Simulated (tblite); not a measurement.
**Geometry relaxation of C5H12FNSi2 (part 1 of 2)**

C5H12FNSi2, computed with GFN2-xTB geometry optimisation, gas phase (tblite 0.8.0).

It belongs to a series of runs on one base structure; here: H on Si replaced by N=CH2.

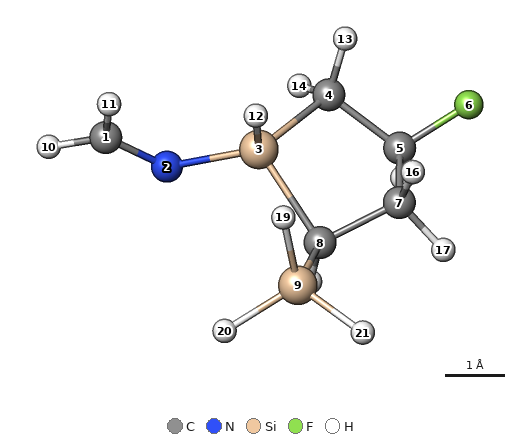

Figure 1. The input geometry (ball-and-stick view, seen at a tilt; atoms are numbered from 1 in the order of the input). Bond lengths as drawn: C–C 1.49 to 1.51 Å, C–F 1.39 Å, C–H 1.07 to 1.12 Å, C–N 1.29 Å, C–Si 1.84 to 1.90 Å, H–Si 1.45 to 1.49 Å and N–Si 1.74 Å.

Input
```
{"job": {"kind": "relax", "xc": "GFN2-xTB", "basis": "xTB"}, "charge": 0, "multiplicity": 1}
C      2.955100     0.394600    -1.609600
N      1.871100    -0.291900    -1.502000
Si     0.838200    -0.013200    -0.131000
C      0.587700    -1.473100     0.979200
C     -0.910800    -1.634500     1.027900
F     -1.329600    -1.968600     2.309400
C     -1.563600    -0.338200     0.672000
C     -0.982700     0.148300    -0.635300
Si    -1.246400     1.948700    -0.934900
H      3.610000     0.240300    -2.435700
H      3.234700     1.166100    -0.892800
H      1.185400     1.162200     0.639400
H      0.972900    -1.251800     1.990600
H      1.116700    -2.342000     0.504500
H     -1.223800    -2.492100     0.403500
H     -1.447600     0.428700     1.465000
H     -2.644300    -0.541100     0.478800
H     -1.242200    -0.514200    -1.474100
H     -0.356800     2.663900     0.025700
H     -0.799600     2.333000    -2.279000
H     -2.633200     2.392000    -0.694600
```

The first line tells a small driver script what to run in tblite; the rest is the geometry in Å.

Machine: 1 CPU thread, shared host.

Launched with:
```bash
OMP_NUM_THREADS=1 python <driver script> task.json out
```

Output
```
step      E/eV     max force
  0    -759.08634    2.317
  1    -759.25298    2.602
  2    -759.32544    0.726
  3    -759.36886    0.671
  4    -759.43037    0.361
  5    -759.44762    0.330
  6    -759.48065    0.363
  7    -759.50027    0.318
  8    -759.52167    0.304
  9    -759.53860    0.298
 10    -759.55557    0.261
 11    -759.57107    0.261
 12    -759.58660    0.246
 13    -759.59932    0.231
 14    -759.60765    0.193
 15    -759.61429    0.178
 16    -759.62141    0.215
 17    -759.62865    0.178
 18    -759.63509    0.182
 19    -759.64062    0.165
 20    -759.64609    0.194
 21    -759.65208    0.199
 22    -759.65898    0.199
 23    -759.66639    0.236
 24    -759.67355    0.270
 25    -759.68047    0.261
 26    -759.68718    0.209
 27    -759.69294    0.181
 28    -759.69728    0.144
 29    -759.70024    0.136
 30    -759.70220    0.102
 31    -759.70368    0.083
 32    -759.70487    0.076
 33    -759.70587    0.064
 34    -759.70676    0.062
 35    -759.70758    0.063
 36    -759.70838    0.062
 37    -759.70923    0.072
 38    -759.71017    0.081
 39    -759.71113    0.079
 40    -759.71207    0.067
 41    -759.71300    0.071
 42    -759.71400    0.088
 43    -759.71509    0.090
 44    -759.71615    0.084
 45    -759.71710    0.086
 46    -759.71797    0.080
 47    -759.71899    0.093
 48    -759.72010    0.084
 49    -759.72138    0.083
 50    -759.72275    0.094
 51    -759.72437    0.106
 52    -759.72625    0.117
 53    -759.72821    0.108
 54    -759.72990    0.085
 55    -759.73135    0.093
 56    -759.73287    0.111
 57    -759.73458    0.123
 58    -759.73626    0.097
 59    -759.73769    0.105
 60    -759.73862    0.104
 61    -759.73987    0.099
 62    -759.74118    0.101
 63    -759.74375    0.088
 64    -759.74554    0.118
 65    -759.74782    0.120
 66    -759.74944    0.087
 67    -759.75069    0.082
 68    -759.75170    0.084
 69    -759.75281    0.070
 70    -759.75401    0.068
 71    -759.75511    0.064
 72    -759.75606    0.074
 73    -759.75697    0.075
 74    -759.75777    0.067
 75    -759.75844    0.049
 76    -759.75895    0.052
 77    -759.75938    0.036
 78    -759.75979    0.051
 79    -759.76028    0.062
 80    -759.76095    0.068
 81    -759.76176    0.071
 82    -759.76257    0.050
 83    -759.76324    0.043
 84    -759.76380    0.054
 85    -759.76435    0.053
 86    -759.76487    0.044
 87    -759.76538    0.042
 88    -759.76592    0.039
 89    -759.76637    0.044
 90    -759.76667    0.038
 91    -759.76688    0.029
 92    -759.76706    0.033
 93    -759.76733    0.032
 94    -759.76753    0.026
 95    -759.76765    0.020
 96    -759.76772    0.019
 97    -759.76782    0.019
 98    -759.76793    0.022
 99    -759.76803    0.019
100    -759.76810    0.018
101    -759.76815    0.013
102    -759.76819    0.015
103    -759.76822    0.012
104    -759.76825    0.011
105    -759.76827    0.010
106    -759.76829    0.012
107    -759.76831    0.012
108    -759.76834    0.013
109    -759.76836    0.011
110    -759.76838    0.012
111    -759.76841    0.011
112    -759.76843    0.009
```

Trajectory as extended XYZ (Å, eV, eV/Å), 23 of the 113 frames kept, from step=0 to step=112
```
21
Properties=species:S:1:pos:R:3:forces:R:3 step=0 energy=-759.08634
C     2.9551    0.3946   -1.6096   -2.0240  -0.9520   0.4140
N     1.8711   -0.2919   -1.5020    1.9090   1.2710   0.3300
Si    0.8382   -0.0132   -0.1310    0.2480   0.2760  -1.1950
C     0.5877   -1.4731    0.9792    1.0930  -0.9690   0.1390
C    -0.9108   -1.6345    1.0279    0.1450  -0.7120   0.6400
F    -1.3296   -1.9686    2.3094    0.1020  -0.2490   0.1540
C    -1.5636   -0.3382    0.6720   -1.8500   0.2080  -0.8770
C    -0.9827    0.1483   -0.6353    0.8950  -0.5230  -0.1050
Si   -1.2464    1.9487   -0.9349   -0.3500   1.4810  -0.2050
H     3.6100    0.2403   -2.4357    0.2610  -0.1720  -0.4710
H     3.2347    1.1661   -0.8928    0.0740  -0.0630  -0.0950
H     1.1854    1.1622    0.6394    0.3380   0.2860   0.3460
H     0.9729   -1.2518    1.9906   -0.1020  -0.5070  -0.4790
H     1.1167   -2.3420    0.5045   -0.5320   0.4300   0.9910
H    -1.2238   -2.4921    0.4035   -0.0970   0.4230   0.0050
H    -1.4476    0.4287    1.4650   -0.0850  -0.6640  -0.3290
H    -2.6443   -0.5411    0.4788    0.3530   0.3410   0.6300
H    -1.2422   -0.5142   -1.4741   -0.0270   0.2350   0.3410
H    -0.3568    2.6639    0.0257   -0.4430   0.0600  -0.2280
H    -0.7996    2.3330   -2.2790   -0.0840  -0.0800   0.0490
H    -2.6332    2.3920   -0.6946    0.1750  -0.1200  -0.0560
21
Properties=species:S:1:pos:R:3:forces:R:3 step=5 energy=-759.44762
C     2.9613    0.4022   -1.6217    0.0590  -0.0410   0.0090
N     1.9203   -0.2764   -1.4829    0.0020  -0.0190   0.0720
Si    0.8577   -0.0019   -0.1545    0.0490   0.0210   0.0920
C     0.6073   -1.4832    0.9746    0.0140  -0.2640   0.1070
C    -0.9062   -1.6475    1.0500   -0.1000  -0.0650  -0.1340
F    -1.3120   -1.9992    2.3331    0.1230   0.0510  -0.1810
C    -1.6044   -0.3585    0.6281   -0.2520   0.0930   0.1070
C    -0.9534    0.1731   -0.6442   -0.1560  -0.1120   0.1480
Si   -1.2646    2.0161   -0.9512   -0.0960  -0.1470  -0.0700
H     3.6135    0.2227   -2.4611    0.1140  -0.0220  -0.1680
H     3.2534    1.1693   -0.9074    0.2130   0.1390  -0.1180
H     1.2257    1.1701    0.6653    0.1530  -0.0800   0.0380
H     0.9878   -1.3043    1.9748    0.0440   0.0040   0.0900
H     1.0971   -2.3752    0.5917   -0.0980  -0.1280   0.1280
H    -1.2370   -2.4646    0.4026   -0.0240  -0.1500  -0.0140
H    -1.4672    0.3614    1.4294    0.0100   0.1430   0.2190
H    -2.6861   -0.5173    0.5249    0.1860  -0.0270  -0.0670
H    -1.2435   -0.4893   -1.4608    0.0920   0.2000  -0.1330
H    -0.4038    2.6963    0.0125   -0.1060   0.3080   0.0540
H    -0.8074    2.3348   -2.2965   -0.0510   0.0640  -0.1290
H    -2.6472    2.3884   -0.6996   -0.1760   0.0310  -0.0520
21
Properties=species:S:1:pos:R:3:forces:R:3 step=10 energy=-759.55557
C     3.0059    0.4004   -1.6417   -0.1120  -0.0250  -0.0110
N     1.9631   -0.2645   -1.4439    0.1360   0.0070  -0.0610
Si    0.8769   -0.0180   -0.1236    0.1450   0.0700   0.0500
C     0.6069   -1.5272    0.9882   -0.0870   0.0170  -0.0530
C    -0.9169   -1.6645    1.0315   -0.0040   0.0100   0.0960
F    -1.2870   -2.0168    2.3166   -0.2030  -0.1080   0.1240
C    -1.6234   -0.3556    0.6495    0.1890  -0.0500  -0.1120
C    -0.9509    0.1949   -0.6106    0.1140   0.2130  -0.0160
Si   -1.3006    2.0354   -0.9653    0.0020   0.0000   0.0480
H     3.6302    0.2037   -2.5072   -0.0620  -0.0950  -0.0040
H     3.3406    1.2037   -0.9822    0.0640   0.0260  -0.0460
H     1.3063    1.1402    0.6987   -0.0380  -0.1360   0.0210
H     0.9898   -1.3356    1.9924   -0.1860   0.0340  -0.0400
H     1.0596   -2.4628    0.6729    0.0400   0.0310  -0.1410
H    -1.2565   -2.4950    0.3902    0.0500   0.1870   0.0590
H    -1.4864    0.3548    1.4747   -0.0380  -0.1540  -0.0940
H    -2.7000   -0.5202    0.5249    0.1670   0.0050  -0.0200
H    -1.2144   -0.4103   -1.4863    0.0340   0.0140   0.2250
H    -0.5020    2.8146   -0.0076   -0.0900   0.0740  -0.0610
H    -0.8455    2.3510   -2.3298   -0.1280  -0.0450   0.1520
H    -2.7046    2.3887   -0.7343    0.0070  -0.0740  -0.1160
21
Properties=species:S:1:pos:R:3:forces:R:3 step=15 energy=-759.61429
C     3.0329    0.4021   -1.6651    0.0630  -0.0350  -0.0670
N     2.0038   -0.2648   -1.4211   -0.0100  -0.0090   0.0370
Si    0.9183   -0.0293   -0.0983    0.0020  -0.0130   0.0010
C     0.5933   -1.5555    0.9888    0.0460   0.0980   0.0310
C    -0.9237   -1.6730    1.0402    0.0270  -0.0060  -0.0720
F    -1.3281   -2.0457    2.3174   -0.0120   0.0660  -0.1000
C    -1.5941   -0.3548    0.6536   -0.0340   0.0190   0.0730
C    -0.9055    0.2395   -0.5741    0.0570  -0.0540   0.0340
Si   -1.3297    2.0531   -0.9506    0.0110   0.0930   0.0620
H     3.6241    0.1622   -2.5427   -0.0060  -0.0380  -0.0420
H     3.4134    1.2289   -1.0542   -0.1130  -0.0830  -0.0250
H     1.3554    1.0929    0.7436    0.0250   0.0720   0.1560
H     0.9384   -1.3439    1.9985    0.0760  -0.0620   0.0590
H     1.0425   -2.4973    0.6790    0.0330   0.1170  -0.0260
H    -1.2638   -2.4818    0.3882   -0.0850  -0.0640  -0.1060
H    -1.4999    0.3262    1.4983    0.0680   0.0670   0.1080
H    -2.6583   -0.5247    0.5009   -0.1360   0.0330  -0.1100
H    -1.1767   -0.3558   -1.4481    0.0710  -0.0930  -0.0050
H    -0.5931    2.9266   -0.0332   -0.0080   0.0190   0.0360
H    -0.9078    2.3503   -2.3191    0.0010  -0.0210  -0.0350
H    -2.7504    2.3617   -0.7949   -0.0730  -0.1070  -0.0100
21
Properties=species:S:1:pos:R:3:forces:R:3 step=20 energy=-759.64609
C     3.0465    0.3812   -1.6934   -0.1150  -0.0610   0.0470
N     2.0214   -0.2748   -1.4027   -0.0840  -0.0450   0.0460
Si    0.9500   -0.0139   -0.0699   -0.0410   0.0870   0.0910
C     0.5932   -1.5444    0.9992   -0.0380  -0.0560  -0.0030
C    -0.9290   -1.6739    1.0210   -0.0360   0.0690  -0.0080
F    -1.3581   -2.0477    2.2889    0.0470  -0.0490  -0.0420
C    -1.5902   -0.3422    0.6611    0.0050   0.0360  -0.0750
C    -0.8729    0.2623   -0.5488   -0.0540   0.0140   0.0120
Si   -1.3448    2.0723   -0.9317   -0.0250  -0.1250  -0.0570
H     3.6189    0.1225   -2.5792   -0.0330  -0.0270   0.0180
H     3.4168    1.2187   -1.0990    0.0650   0.0250  -0.0560
H     1.3831    1.0838    0.8172    0.0270   0.0220   0.0140
H     0.9325   -1.3697    2.0200   -0.0170  -0.0280  -0.0200
H     1.0533   -2.4694    0.6636    0.0250  -0.0080  -0.0190
H    -1.2836   -2.4760    0.3566    0.1150   0.1010   0.0030
H    -1.4908    0.3167    1.5305   -0.0730  -0.0560  -0.0970
H    -2.6560   -0.5034    0.4599    0.1230   0.1170   0.0940
H    -1.1262   -0.3575   -1.4156    0.0810   0.0780  -0.0080
H    -0.6404    2.9900   -0.0286   -0.0640  -0.0500   0.0000
H    -0.9415    2.3409   -2.3139    0.0410   0.0260  -0.0020
H    -2.7911    2.3016   -0.8284    0.0510  -0.0720   0.0590
21
Properties=species:S:1:pos:R:3:forces:R:3 step=25 energy=-759.68047
C     3.0260    0.3339   -1.7130    0.0340   0.0740  -0.0080
N     2.0080   -0.2936   -1.3445    0.0520   0.1060   0.0230
Si    0.9772    0.0305    0.0074    0.1060  -0.0340   0.0180
C     0.5917   -1.5387    1.0080    0.0660   0.0480  -0.0050
C    -0.9312   -1.6565    0.9928    0.0700  -0.0620   0.0260
F    -1.3799   -2.0727    2.2374   -0.0350  -0.0530   0.0420
C    -1.5758   -0.3160    0.6566    0.0180  -0.0270   0.0710
C    -0.8289    0.3014   -0.5167    0.0940   0.0180  -0.0340
Si   -1.3719    2.0679   -0.9325    0.0040   0.0790  -0.0560
H     3.5781    0.0494   -2.6068   -0.1860  -0.1800   0.0310
H     3.4433    1.2020   -1.1955   -0.0580  -0.0080   0.0700
H     1.4383    1.0881    0.9252   -0.0100   0.0420  -0.0350
H     0.9144   -1.4195    2.0410   -0.0310   0.0130   0.0170
H     1.0692   -2.4422    0.6372   -0.0710  -0.0270  -0.0290
H    -1.2633   -2.4348    0.2982    0.0120  -0.0190  -0.0950
H    -1.5051    0.3038    1.5492    0.0990   0.1650   0.0480
H    -2.6361   -0.4304    0.4395   -0.1250  -0.1210  -0.0410
H    -1.0211   -0.3255   -1.3915   -0.0030  -0.0030  -0.0560
H    -0.7490    3.0433   -0.0318   -0.0350  -0.0470   0.0110
H    -0.9651    2.3421   -2.3102    0.0450   0.0450  -0.0350
H    -2.8276    2.1845   -0.8431   -0.0460  -0.0090   0.0370
21
Properties=species:S:1:pos:R:3:forces:R:3 step=31 energy=-759.70368
C     3.0129    0.3155   -1.7213   -0.0110  -0.0190   0.0100
N     2.0020   -0.2826   -1.2956   -0.0320  -0.0110   0.0340
Si    1.0026    0.0598    0.0650   -0.0530  -0.0240  -0.0040
C     0.5976   -1.5333    1.0188    0.0040   0.0170   0.0100
C    -0.9255   -1.6488    0.9773    0.0410   0.0120  -0.0100
F    -1.3954   -2.1090    2.2012   -0.0170   0.0070  -0.0810
C    -1.5627   -0.2970    0.6592    0.0160  -0.0500   0.0150
C    -0.7928    0.3284   -0.5028   -0.0190  -0.0610   0.0270
Si   -1.3911    2.0714   -0.9469    0.0170  -0.0120   0.0350
H     3.5034   -0.0457   -2.6205    0.0030   0.0220   0.0050
H     3.4523    1.1935   -1.2410    0.0360  -0.0300  -0.0550
H     1.4695    1.1101    0.9829   -0.0200   0.0470   0.0040
H     0.9011   -1.4499    2.0613    0.0130  -0.0170  -0.0120
H     1.0632   -2.4303    0.6147   -0.0050   0.0310   0.0470
H    -1.2388   -2.4026    0.2431   -0.0090   0.0360   0.0160
H    -1.4884    0.3293    1.5524    0.0210  -0.0060  -0.0400
H    -2.6247   -0.4165    0.4286    0.0380  -0.0240   0.0130
H    -0.9507   -0.3032   -1.3835   -0.0100  -0.0140   0.0100
H    -0.8268    3.0600   -0.0277    0.0070   0.0250   0.0290
H    -0.9649    2.3608   -2.3159   -0.0010   0.0440  -0.0140
H    -2.8517    2.1069   -0.8422   -0.0190   0.0260  -0.0400
21
Properties=species:S:1:pos:R:3:forces:R:3 step=36 energy=-759.70838
C     3.0041    0.3024   -1.7214    0.0080  -0.0040  -0.0210
N     1.9942   -0.2817   -1.2760    0.0200  -0.0180  -0.0220
Si    1.0008    0.0711    0.0824    0.0160   0.0130  -0.0010
C     0.6024   -1.5266    1.0270   -0.0120  -0.0320   0.0190
C    -0.9174   -1.6462    0.9706   -0.0440  -0.0020   0.0040
F    -1.4069   -2.1220    2.1780    0.0020  -0.0230   0.0340
C    -1.5555   -0.2981    0.6596   -0.0180   0.0360  -0.0180
C    -0.7893    0.3277   -0.5013   -0.0070   0.0190  -0.0230
Si   -1.3920    2.0716   -0.9439   -0.0130  -0.0030  -0.0050
H     3.4810   -0.0676   -2.6231    0.0000  -0.0320  -0.0350
H     3.4627    1.1817   -1.2648    0.0120   0.0050   0.0140
H     1.4637    1.1298    0.9938   -0.0360   0.0230   0.0060
H     0.9038   -1.4600    2.0699   -0.0070   0.0280   0.0360
H     1.0659   -2.4205    0.6193    0.0590  -0.0160  -0.0100
H    -1.2323   -2.3867    0.2252    0.0520  -0.0130  -0.0320
H    -1.4749    0.3358    1.5453   -0.0240  -0.0280   0.0270
H    -2.6157   -0.4258    0.4309   -0.0110   0.0170   0.0240
H    -0.9387   -0.3082   -1.3798   -0.0120   0.0020  -0.0140
H    -0.8433    3.0651   -0.0173   -0.0060  -0.0140   0.0090
H    -0.9655    2.3793   -2.3118    0.0020   0.0170   0.0360
H    -2.8561    2.0959   -0.8557    0.0180   0.0240  -0.0280
21
Properties=species:S:1:pos:R:3:forces:R:3 step=41 energy=-759.71300
C     3.0013    0.2917   -1.7270    0.0090  -0.0240   0.0000
N     1.9919   -0.2856   -1.2705    0.0100   0.0280   0.0150
Si    0.9967    0.0759    0.0864   -0.0030  -0.0010  -0.0190
C     0.6072   -1.5247    1.0393    0.0250   0.0650  -0.0160
C    -0.9140   -1.6486    0.9686    0.0560  -0.0160  -0.0170
F    -1.4143   -2.1378    2.1671    0.0170  -0.0160  -0.0400
C    -1.5560   -0.3001    0.6588    0.0140  -0.0390   0.0250
C    -0.7952    0.3209   -0.5095    0.0030   0.0130   0.0350
Si   -1.3895    2.0710   -0.9400    0.0010   0.0160  -0.0030
H     3.4660   -0.0871   -2.6330   -0.0050  -0.0030   0.0040
H     3.4730    1.1674   -1.2733   -0.0120  -0.0270  -0.0220
H     1.4290    1.1604    0.9891   -0.0290  -0.0530  -0.0330
H     0.9043   -1.4519    2.0845   -0.0350   0.0200  -0.0150
H     1.0890   -2.4121    0.6308   -0.0350   0.0390   0.0420
H    -1.2069   -2.3805    0.2057   -0.0040  -0.0290   0.0220
H    -1.4710    0.3321    1.5452   -0.0040  -0.0030   0.0130
H    -2.6188   -0.4325    0.4461   -0.0110   0.0220  -0.0260
H    -0.9486   -0.3169   -1.3869    0.0030   0.0330   0.0220
H    -0.8437    3.0528    0.0013   -0.0100  -0.0230   0.0190
H    -0.9569    2.4079   -2.2967    0.0380  -0.0010  -0.0080
H    -2.8523    2.1146   -0.8789   -0.0250   0.0000   0.0030
21
Properties=species:S:1:pos:R:3:forces:R:3 step=46 energy=-759.71797
C     3.0024    0.2651   -1.7399   -0.0040   0.0230  -0.0080
N     1.9949   -0.2858   -1.2506   -0.0430  -0.0450  -0.0390
Si    0.9988    0.0893    0.0973   -0.0180  -0.0040  -0.0150
C     0.6150   -1.5072    1.0532   -0.0410  -0.0310   0.0050
C    -0.9015   -1.6525    0.9544   -0.0450   0.0160  -0.0060
F    -1.4183   -2.1729    2.1323    0.0330  -0.0090   0.0020
C    -1.5515   -0.3035    0.6633   -0.0180   0.0220  -0.0190
C    -0.7921    0.3324   -0.4992   -0.0190   0.0040  -0.0080
Si   -1.3985    2.0780   -0.9363   -0.0050   0.0070   0.0120
H     3.4371   -0.1335   -2.6523    0.0120  -0.0200   0.0170
H     3.4936    1.1421   -1.3138    0.0220   0.0080  -0.0070
H     1.3962    1.1776    0.9990    0.0510   0.0440   0.0440
H     0.8861   -1.4391    2.1051    0.0010   0.0720  -0.0040
H     1.1076   -2.3914    0.6556    0.0240  -0.0070   0.0130
H    -1.1729   -2.3778    0.1770   -0.0020   0.0190  -0.0140
H    -1.4694    0.3198    1.5573    0.0200  -0.0260  -0.0030
H    -2.6160   -0.4245    0.4481    0.0200  -0.0420  -0.0220
H    -0.9373   -0.3018   -1.3797   -0.0190   0.0030   0.0000
H    -0.8788    3.0496    0.0284   -0.0140   0.0030   0.0290
H    -0.9401    2.4402   -2.2796    0.0360  -0.0260   0.0140
H    -2.8643    2.1127   -0.9124    0.0090  -0.0130   0.0100
21
Properties=species:S:1:pos:R:3:forces:R:3 step=51 energy=-759.72437
C     2.9946    0.2386   -1.7541   -0.0210  -0.0550   0.0010
N     1.9804   -0.2929   -1.2538    0.0240   0.1030   0.0110
Si    0.9905    0.1059    0.0941    0.0350   0.0570   0.0170
C     0.6155   -1.4842    1.0644    0.0630   0.0420  -0.0150
C    -0.8932   -1.6566    0.9367    0.0420  -0.0270   0.0020
F    -1.4054   -2.2146    2.0985   -0.0550   0.0150   0.0150
C    -1.5543   -0.3103    0.6629    0.0130  -0.0320  -0.0010
C    -0.8034    0.3412   -0.4956    0.0160  -0.0230  -0.0150
Si   -1.4027    2.0896   -0.9265    0.0150  -0.0230   0.0320
H     3.4180   -0.1856   -2.6599    0.0180  -0.0180  -0.0120
H     3.5143    1.1110   -1.3494   -0.0640  -0.0210   0.0220
H     1.3687    1.2071    1.0033    0.0470  -0.0660  -0.0690
H     0.8627   -1.3747    2.1191   -0.0160   0.0170  -0.0070
H     1.1374   -2.3661    0.7012    0.0110  -0.0130   0.0230
H    -1.1378   -2.3722    0.1428   -0.0160   0.0160  -0.0380
H    -1.4612    0.2953    1.5672   -0.0670   0.0220  -0.0170
H    -2.6152   -0.4396    0.4422   -0.0280  -0.0030   0.0350
H    -0.9519   -0.2881   -1.3776   -0.0050  -0.0140  -0.0380
H    -0.9086    3.0300    0.0811   -0.0220   0.0390   0.0110
H    -0.8886    2.4622   -2.2487   -0.0010  -0.0150   0.0520
H    -2.8685    2.1209   -0.9407    0.0120   0.0000  -0.0100
```

Cost: the GFN2-xTB geometry optimisation behind this (21 atoms in its input) needed 1.1 s of wall time on one thread of Arm Neoverse V1, with a peak memory of 0.18 GiB. The machine was shared, so the time is rough.
